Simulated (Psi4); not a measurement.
Single-point calculation, with input and output: ZnF2

- system: ZnF2, SMILES [F][Zn][F]
- method: HSE03/aug-cc-pwCVTZ, RKS (Psi4 1.11)

The geometry comes from this level: PBE0-D4/def2-TZVP.

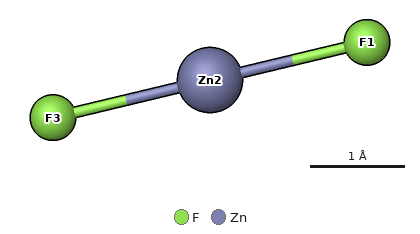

Fig. 1: The structure as given in the input (ball-and-stick view, seen at an oblique angle; atoms are numbered from 1 in the order of the input). Sticks mark near contacts. Bond lengths as drawn: F–Zn 1.73 Å.

Input file (input.inp):
```
memory 1600 MB

molecule geom {
  0 1
  F     -1.404900     0.723100    -0.697400
  Zn    -0.003700    -0.021800    -0.004500
  F      1.397700    -0.766100     0.688700
  units angstrom
}

set basis aug-cc-pwCVTZ
set scf_type df

e_tot = energy('hse03')
```

Launch command:
```bash
psi4 -n 1 input.inp input.out
```

Log:
```
Psi4 1.11 release

   => Loading Basis Set <=

    Name: AUG-CC-PWCVTZ
    Role: ORBITAL
    Keyword: BASIS

         ---------------------------------------------------------
                                   SCF
                              RKS Reference
                        1 Threads,   1525 MiB Core
         ---------------------------------------------------------

  ==> Geometry <==

    Molecular point group: cs
    Full point group: Cs

    Geometry (in Angstrom), charge = 0, multiplicity = 1:

       Center              X                  Y                   Z               Mass
    ------------   -----------------  -----------------  -----------------  -----------------
         F           -1.553037049275     0.765793149812     0.000000000000    18.998403162730
         ZN          -0.000061653312    -0.000114990589     0.000000000000    63.929142010000
         F            1.553244511098    -0.765406209412     0.000000000000    18.998403162730

  Running in cs symmetry.

  Rotational constants: A = 5781047.03656  B =      0.14797  C =      0.14797 [cm^-1]
  Rotational constants: A = 173311430090.24777  B =   4435.90367  C =   4435.90355 [MHz]
  Nuclear repulsion =  177.402342276259333

  Charge       = 0
  Multiplicity = 1
  Electrons    = 48
  Nalpha       = 24
  Nbeta        = 24

  ==> Algorithm <==

  SCF Algorithm Type is DF.
  DIIS enabled.
  MOM disabled.
  Fractional occupation disabled.
  Guess Type is SAD.
  Energy threshold   = 1.00e-06
  Density threshold  = 1.00e-06
  Integral threshold = 1.00e-12

  ==> Primary Basis <==

  Basis Set: AUG-CC-PWCVTZ
    Blend: AUG-CC-PWCVTZ
    Number of shells: 71
    Number of basis functions: 245
    Number of Cartesian functions: 302
    Spherical Harmonics?: true
    Max angular momentum: 4

  ==> DFT Potential <==

   => LibXC <=

    Version 7.1.2

   => Composite Functional: HSE03 <=

    HSE03 Hyb-GGA Exchange-Correlation Functional

    Deriv               =              1
    GGA                 =           TRUE
    Meta                =          FALSE

    Exchange Hybrid     =           TRUE
    MP2 Hybrid          =          FALSE

   => Exchange Functionals <=

    1.0000   short-range part of the PBE (default w=0 gives PBEh) [omega = 0.1061]
    -0.2500   short-range part of the PBE (default w=0 gives PBEh) [omega = 0.1061]

   => Exact (HF) Exchange <=

    -0.2500            HF,LR [omega = 0.1061]
    0.2500               HF

   => Correlation Functionals <=

    1.0000   Perdew, Burke & Ernzerhof

   => LibXC Density Thresholds  <==

    XC_HYB_GGA_XC_HSE03:  1.00E-15

   => Molecular Quadrature <=

    Radial Scheme          =       TREUTLER
    Pruning Scheme         =           NONE
    Nuclear Scheme         =       TREUTLER

    Blocking Scheme        =         OCTREE
    BS radius alpha        =              1
    Pruning alpha          =              1
    Radial Points          =             75
    Spherical Points       =            302
    Total Points           =          66759
    Total Blocks           =            580
    Max Points             =            256
    Max Functions          =            223
    Weights Tolerance      =       1.00E-15

   => Loading Basis Set <=

    Name: (AUG-CC-PWCVTZ AUX)
    Role: JKFIT
    Keyword: DF_BASIS_SCF

  ==> Integral Setup <==

  DFHelper Memory: AOs need 0.610 GiB; user supplied 0.805 GiB.
  SCF_SUBTYPE=INCORE selected. In-core MEM_DF algorithm will be used.
  Using in-core AOs.

  ==> MemDFJK: Density-Fitted J/K Matrices <==

    J tasked:                   Yes
    K tasked:                   Yes
    wK tasked:                  Yes
    Omega:                1.061E-01
    Memory [MiB]:               824
    Algorithm:                 Core
    Schwarz Cutoff:           1E-12
    Mask sparsity (%):       6.7872
    Fitting Condition:        1E-10

   => Auxiliary Basis Set <=

  Basis Set: (AUG-CC-PWCVTZ AUX)
    Blend: AUG-CC-PVTZ-JKFIT + DEF2-UNIVERSAL-JKFIT
    Number of shells: 118
    Number of basis functions: 472
    Number of Cartesian functions: 639
    Spherical Harmonics?: true
    Max angular momentum: 6

  Cached 100.0% of DFT collocation blocks in 0.313 [GiB].

  Minimum eigenvalue in the overlap matrix is 1.0149399320E-04.
  Reciprocal condition number of the overlap matrix is 1.9694036868E-05.
    Using symmetric orthogonalization.

  ==> Pre-Iterations <==

  SCF Guess: Superposition of Atomic Densities via on-the-fly atomic UHF (no occupation information).

   -------------------------
    Irrep   Nso     Nmo
   -------------------------
     A'       158     158
     A"        87      87
   -------------------------
    Total     245     245
   -------------------------

  ==> Iterations <==

                           Total Energy        Delta E     RMS |[F,P]|

   @DF-RKS iter SAD: -1976.15217354139304   -1.97615e+03   0.00000e+00
    Occupation by irrep:
             Ap   App
    DOCC [    19,    5 ]
    NA   [    19,    5 ]
    NB   [    19,    5 ]

   @DF-RKS iter   1: -1976.90200293023645   -7.49829e-01   2.55516e-02 ADIIS/DIIS
    Occupation by irrep:
             Ap   App
    DOCC [    18,    6 ]
    NA   [    18,    6 ]
    NB   [    18,    6 ]

   @DF-RKS iter   2: -1929.80101030464539    4.71010e+01   5.41275e-02 ADIIS/DIIS
   @DF-RKS iter   3: -1979.13581573637407   -4.93348e+01   5.22783e-03 ADIIS/DIIS
   @DF-RKS iter   4: -1979.24700583266622   -1.11190e-01   4.02338e-03 ADIIS/DIIS
   @DF-RKS iter   5: -1979.36398970474147   -1.16984e-01   2.01547e-03 ADIIS/DIIS
   @DF-RKS iter   6: -1979.39645091383454   -3.24612e-02   1.78979e-04 ADIIS/DIIS
   @DF-RKS iter   7: -1979.39674845942909   -2.97546e-04   5.15365e-05 DIIS
   @DF-RKS iter   8: -1979.39676536098909   -1.69016e-05   5.73731e-06 DIIS
   @DF-RKS iter   9: -1979.39676564156389   -2.80575e-07   2.44225e-06 DIIS
   @DF-RKS iter  10: -1979.39676566603521   -2.44713e-08   1.77933e-07 DIIS
  Energy and wave function converged.

  ==> Post-Iterations <==

   Electrons on quadrature grid:
      Ntotal   =   48.0000464978 ; deviation = 4.650e-05

    Orbital Energies [Eh]
    ---------------------

    Doubly Occupied:

       1Ap  -347.635571     2Ap   -42.376012     1App  -37.310050
       3Ap   -37.310050     4Ap   -37.304807     5Ap   -24.727582
       6Ap   -24.727561     7Ap    -4.943650     2App   -3.319223
       8Ap    -3.319223     9Ap    -3.311417    10Ap    -1.159161
      11Ap    -1.149570    12Ap    -0.588824    13Ap    -0.579210
       3App   -0.579210     4App   -0.573632    14Ap    -0.573632
      15Ap    -0.430542    16Ap    -0.422290     5App   -0.407812
      17Ap    -0.407812     6App   -0.383876    18Ap    -0.383876

    Virtual:

      19Ap    -0.093838     7App   -0.024820    20Ap    -0.024820
      21Ap     0.016362    22Ap     0.020744     8App    0.039003
      23Ap     0.039003    24Ap     0.089603    25Ap     0.120083
      26Ap     0.136430     9App    0.138969    27Ap     0.138969
      10App    0.150621    28Ap     0.150621    29Ap     0.191949
      11App    0.193830    30Ap     0.193830    31Ap     0.220684
      12App    0.220684    32Ap     0.314178    13App    0.319227
      33Ap     0.319227    34Ap     0.350647    35Ap     0.400549
      36Ap     0.489130    14App    0.681204    37Ap     0.681206
      15App    0.683354    38Ap     0.683371    39Ap     0.713473
      40Ap     0.777837    16App    0.777837    17App    0.814335
      41Ap     0.814350    42Ap     0.819748    43Ap     0.831564
      18App    0.831564    19App    0.911456    44Ap     0.911456
      45Ap     0.970725    20App    0.970725    46Ap     0.998753
      21App    0.998754    47Ap     1.021556    48Ap     1.091834
      49Ap     1.284244    50Ap     1.297677    51Ap     1.344420
      22App    1.373702    52Ap     1.373702    53Ap     1.559445
      23App    1.559445    24App    1.636724    54Ap     1.636724
      25App    1.923542    55Ap     1.923542    56Ap     1.950353
      57Ap     2.031921    58Ap     2.105820    59Ap     2.261110
      60Ap     2.350873    26App    2.350873    61Ap     2.430804
      27App    2.430804    62Ap     2.535991    28App    2.536064
      63Ap     2.566459    29App    2.566498    64Ap     2.631125
      30App    2.631125    65Ap     2.645416    31App    2.645416
      32App    2.704883    66Ap     2.704889    33App    2.748906
      67Ap     2.748906    68Ap     2.758729    34App    2.758729
      35App    2.890886    69Ap     2.890927    70Ap     2.948326
      71Ap     3.037973    36App    3.246126    72Ap     3.246126
      73Ap     3.436561    37App    3.436561    74Ap     3.783471
      75Ap     3.898389    38App    3.898392    76Ap     3.919934
      77Ap     4.018220    78Ap     4.427060    39App    4.528096
      79Ap     4.528096    40App    4.626808    80Ap     4.626808
      81Ap     4.842017    41App    4.858649    82Ap     4.858649
      42App    5.011096    83Ap     5.011097    84Ap     5.040199
      43App    5.488008    85Ap     5.488008    86Ap     6.285322
      87Ap     6.561567    88Ap     6.887109    44App    7.199670
      89Ap     7.199690    45App    7.207125    90Ap     7.207125
      46App    7.226094    91Ap     7.226102    47App    7.298503
      92Ap     7.298508    48App    7.353513    93Ap     7.353513
      94Ap     7.389754    49App    7.483665    95Ap     7.483666
      96Ap     7.961825    50App    8.313244    97Ap     8.313244
      51App    8.316918    98Ap     8.316918    52App    8.383100
      99Ap     8.383271    53App    8.406335   100Ap     8.406520
      54App    8.667920   101Ap     8.667920   102Ap     8.719855
      55App    8.720595   103Ap     8.757999    56App    8.758741
     104Ap     8.787831    57App    8.787831   105Ap     8.897718
     106Ap     8.909231    58App    8.909231   107Ap     8.914368
      59App    8.914368   108Ap     8.920369   109Ap     9.599079
     110Ap     9.804409   111Ap    12.935084    60App   12.935084
      61App   13.031655   112Ap    13.031656    62App   13.294074
     113Ap    13.294074   114Ap    13.331052    63App   13.749515
     115Ap    13.749515   116Ap    14.750372   117Ap    16.078910
     118Ap    19.283078    64App   19.283078   119Ap    19.290484
      65App   19.290484    66App   19.326296   120Ap    19.326316
      67App   19.491128   121Ap    19.491128   122Ap    19.566661
     123Ap    19.875578    68App   19.875582    69App   20.017273
     124Ap    20.017273   125Ap    20.481641    70App   23.046514
     126Ap    23.046514    71App   23.104271   127Ap    23.104271
     128Ap    23.474150   129Ap    23.724396   130Ap    27.342017
     131Ap    27.820546   132Ap    34.764060    72App   34.764060
     133Ap    34.828581    73App   34.828589    74App   35.030989
     134Ap    35.030989   135Ap    35.174426   136Ap    39.052593
      75App   39.052816   137Ap    39.070785    76App   39.071010
     138Ap    39.126168    77App   39.126168    78App   39.132118
     139Ap    39.132118   140Ap    39.314164   141Ap    39.446779
      79App   45.674259   142Ap    45.674259   143Ap    46.003829
      80App   46.003834   144Ap    46.011670    81App   46.011670
     145Ap    46.034126    82App   46.034135   146Ap    46.140330
      83App   46.140330   147Ap    46.271467   148Ap    46.412357
     149Ap    51.698300    84App   51.698305    85App   51.809190
     150Ap    51.809191   151Ap    52.154228   152Ap   102.387836
      86App  111.820582   153Ap   111.820582    87App  111.861983
     154Ap   111.861983   155Ap   112.086378   156Ap   112.295201
     157Ap   132.707626   158Ap   133.400619

    Final Occupation by Irrep:
             Ap   App
    DOCC [    18,    6 ]
    NA   [    18,    6 ]
    NB   [    18,    6 ]

  @DF-RKS Final Energy: -1979.39676566603521

   => Energetics <=

    Nuclear Repulsion Energy =            177.4023422762593327
    One-Electron Energy =               -3115.6531956249864379
    Two-Electron Energy =                1029.4239490971767736
    DFT Exchange-Correlation Energy =     -70.5698614144849188
    Empirical Dispersion Energy =           0.0000000000000000
    VV10 Nonlocal Energy =                  0.0000000000000000
    Total Energy =                      -1979.3967656660352077

Computation Completed

Properties will be evaluated at   0.000000,   0.000000,   0.000000 [a0]

Properties computed using the SCF density matrix

 Multipole Moments:

 ------------------------------------------------------------------------------------
     Multipole            Electronic (a.u.)      Nuclear  (a.u.)        Total (a.u.)
 ------------------------------------------------------------------------------------

 L = 1.  Multiply by 2.5417464519 to convert [e a0] to [Debye]
 Dipole X            :         -0.0003341            0.0000332           -0.0003009
 Dipole Y            :         -0.0006633            0.0000619           -0.0006014
 Dipole Z            :          0.0000000            0.0000000            0.0000000
 Magnitude           :                                                    0.0006725

 ------------------------------------------------------------------------------------

	total time  =         26 seconds =       0.43 minutes

    Psi4 run time: 0:00:25.42
```

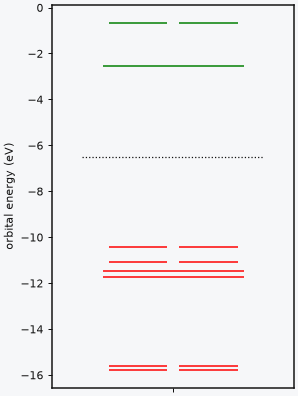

Fig. 2: Orbital energies near the frontier; the dotted line parts filled from empty levels, and levels within 0.02 eV of each other stand side by side. Highest filled −10.45 eV, lowest empty −2.55 eV, 7.90 eV apart.

Results in brief:

```tsv
quantity	value
outcome	converged
total energy	−1979.396766 hartree
basis functions	245
HOMO	−10.45 eV
LUMO	−2.55 eV
dipole moment	0.00 D
hardware	1 thread of Intel Xeon (Granite Rapids), 64 GiB of memory available, shared host
wall time	26 s
peak memory	1.6 GiB
```
